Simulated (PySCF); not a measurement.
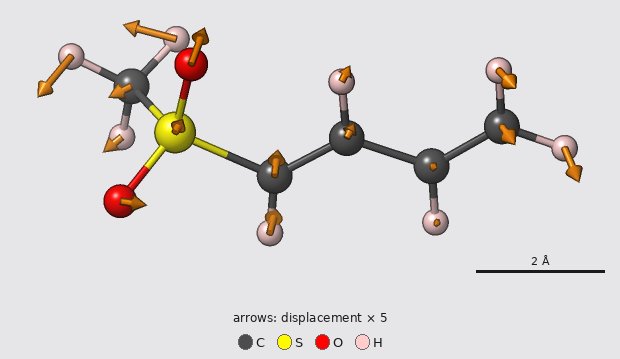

A relaxation of C5H8O2S. The starting structure is drawn; orange arrows show the displacements, magnified 5 times. The two geometries are superimposed by the best rigid fit.

Style: ball-and-stick. Shown at a tilt.

The start comes from GFN2-xTB.

Theory: PBE0-D3(BJ)/def2-SVP geometry optimisation, gas phase (PySCF). 

> Describe the change and its energy.

An H atom moves most after the best rigid fit: 0.20 Å. By element the largest moves are H 0.20 Å, O 0.16 Å, C 0.11 Å, S 0.06 Å. Near-neighbour distances that change, for instance: C–S 1.818 → 1.784 Å, O–S 1.438 → 1.460 Å, C–S 1.785 → 1.768 Å, C–H 1.078 → 1.094 Å. Bond angles that change, for instance: O–S–O 118.3° → 121.1°, S–C–H 107.7° → 104.9°. Over 7 geometry steps the energy falls by 11.5 kJ/mol. The run took 92 s on 1 thread of AMD EPYC 7R43 64-Core Processor (shared host).
